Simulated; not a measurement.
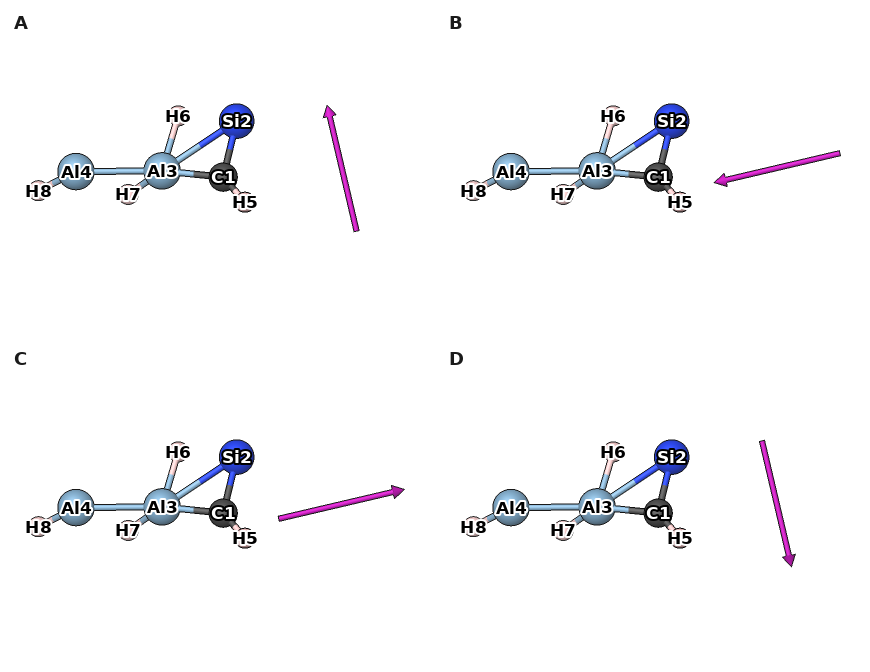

The same molecule four times, each with an arrow. The computed structure is the end point of a PBE-D4/def2-SVP optimisation. No frequency run is at hand to confirm it as a minimum. Level of theory: RKS PBE-D4/def2-SVP.

> Which arrow points along the dipole moment, from the negative to the positive end?

B. The dipole moment is 2.63 D; it points from the side of Si2 to the side of H8 (the outermost atoms at the two ends).

Run time: the run behind this (8 atoms in its input) took 19 s (wall time) on 2 threads of AMD EPYC 7R13. The host was shared, so the time is rough. The program was a development build.
